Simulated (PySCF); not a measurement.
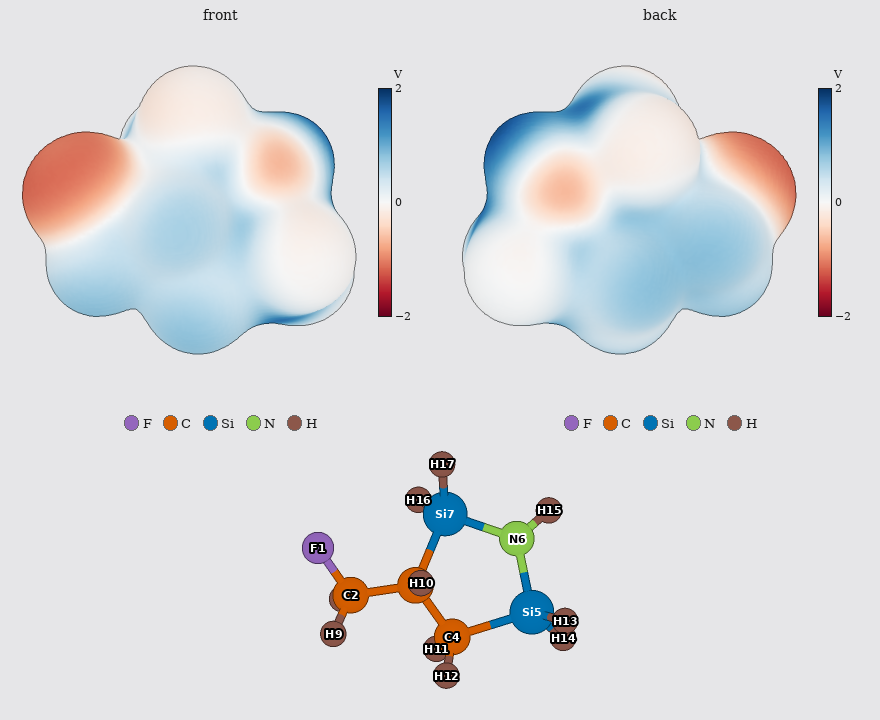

Figure 1: C$_{3}$H$_{10}$FNSi$_{2}$. The molecular electrostatic potential painted on the density surface at 0.002 e/bohr³, seen from the front and from behind; the colour scale runs from red (negative) to blue (positive). The bare structure is drawn below in the same view.

Geometry: GFN2-xTB.

Theory: PBE0/pcSseg-1, SCF density, gas phase, non-relativistic in PySCF.

```yaml
atoms:
  - { symbol: F, position_ang: [2.7245, 1.2424, -0.5672] }
  - { symbol: C, position_ang: [2.1250, 0.0205, -0.3461] }
  - { symbol: C, position_ang: [0.6225, 0.1219, -0.5279] }
  - { symbol: C, position_ang: [-0.0535, -1.2234, -0.2480] }
  - { symbol: Si, position_ang: [-1.9075, -0.9175, 0.0495] }
  - { symbol: N, position_ang: [-1.7336, 0.6899, 0.6751] }
  - { symbol: Si, position_ang: [-0.1852, 1.4635, 0.5670] }
  - { symbol: H, position_ang: [2.3850, -0.2686, 0.6779] }
  - { symbol: H, position_ang: [2.5866, -0.6809, -1.0520] }
  - { symbol: H, position_ang: [0.4378, 0.3870, -1.5738] }
  - { symbol: H, position_ang: [0.3838, -1.6565, 0.6541] }
  - { symbol: H, position_ang: [0.1427, -1.9296, -1.0559] }
  - { symbol: H, position_ang: [-2.6975, -0.9351, -1.1879] }
  - { symbol: H, position_ang: [-2.4911, -1.8090, 1.0554] }
  - { symbol: H, position_ang: [-2.5139, 1.1721, 1.0839] }
  - { symbol: H, position_ang: [0.4527, 1.5734, 1.8833] }
  - { symbol: H, position_ang: [-0.2855, 2.7620, -0.0970] }
```

**Describe the electrostatic potential map.**

The most negative region (about −1.1 V) lies over F1, the most positive (about +1.6 V) over H15.

**What dipole moment does the calculation give?**

Its dipole moment is 1.82 D.

The PBE0/pcSseg-1 NMR shielding run behind this (17 atoms in its input) took 27 s of wall time on one thread of Arm Neoverse V2, with a peak memory of 0.99 GiB. The host was shared with other jobs.
